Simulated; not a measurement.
```sh
dft run in.yaml --threads 2 --pin off --events-out ev --progress --plain --max-ram 4352MiB
```

```yaml
crystal:
  periodic: [false, false, false]
  atoms:
    - {symbol: O, position_ang: [-0.331805, -0.570913, 1.709640]}
    - {symbol: Ge, position_ang: [0.109500, -0.152999, 0.152104]}
    - {symbol: Cl, position_ang: [-1.292919, 1.357858, -0.854527]}
    - {symbol: H, position_ang: [0.062371, -1.262600, -0.954323]}
    - {symbol: H, position_ang: [1.452853, 0.628665, -0.052884]}
basis:
  gaussian: {orbitals: "def2-TZVPPD.json"}
total_charge: -1
hamiltonian: {xc: r2scan, dispersion: d4}
```

What structure does this define?

The species is ClGeH2O(-). Its SMILES string is `[O-][GeH2][Cl]`. The point group is Cs. Coordination: 1 Ge tetrahedral.

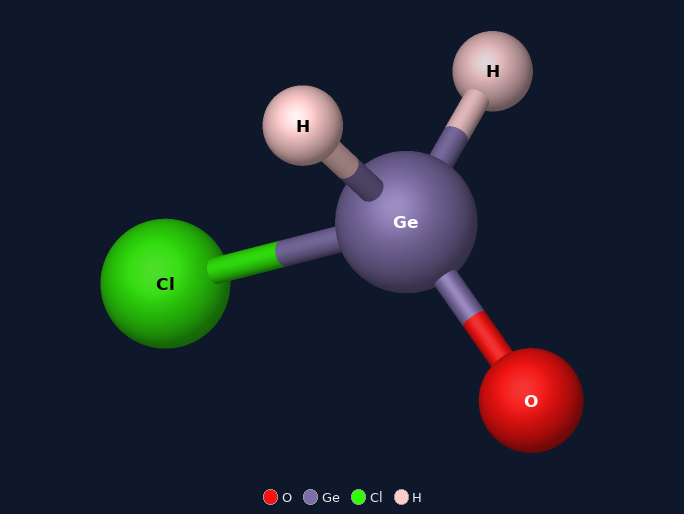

Run time: the r2SCAN-D4/def2-TZVPPD run behind this (5 atoms in its input) took 5.5 s on 2 threads of Arm Neoverse V2. The host was shared, and the program was a development build.
